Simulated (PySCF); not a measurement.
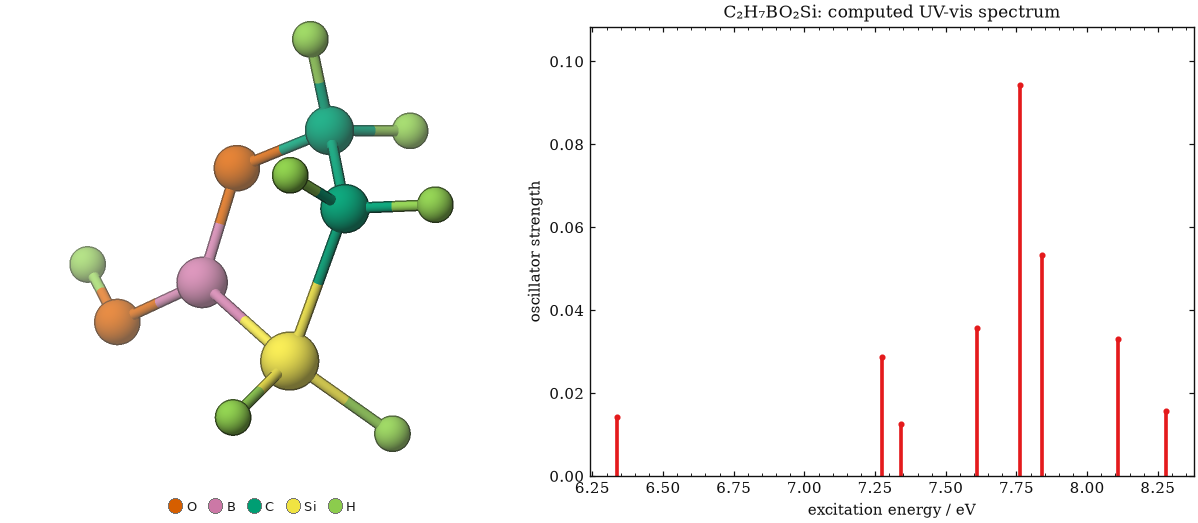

Computed absorption of C₂H₇BO₂Si, SMILES OB1OCC[SiH2]1. Vertical TDDFT excitations, CAM-B3LYP/def2-SVPD in PySCF, at a GFN2-xTB geometry (no frequency check), gas phase. Only the first 8 singlet excitations are included.

Question: Where is the lowest singlet, and is it bright?

Answer: S1 lies at 6.34 eV (196 nm) with f = 0.014, mainly HOMO → LUMO+1 (65 %); it is weak.

Question: Does any vertical transition fall in the visible?

Answer: No singlet lies below 3.1 eV (beyond 400 nm), so at this level no vertical transition falls in the visible.

Note: the tight-binding geometry is rougher than a DFT one and adds to the error; one conformer of a flexible molecule; core orbitals are frozen in the response.

The TDDFT CAM-B3LYP/def2-SVPD run behind this (13 atoms in its input) needed 25 s (wall time) on one thread of Arm Neoverse V2, with a peak memory of 0.8 GiB. The host was shared with other jobs, which can slow a run.
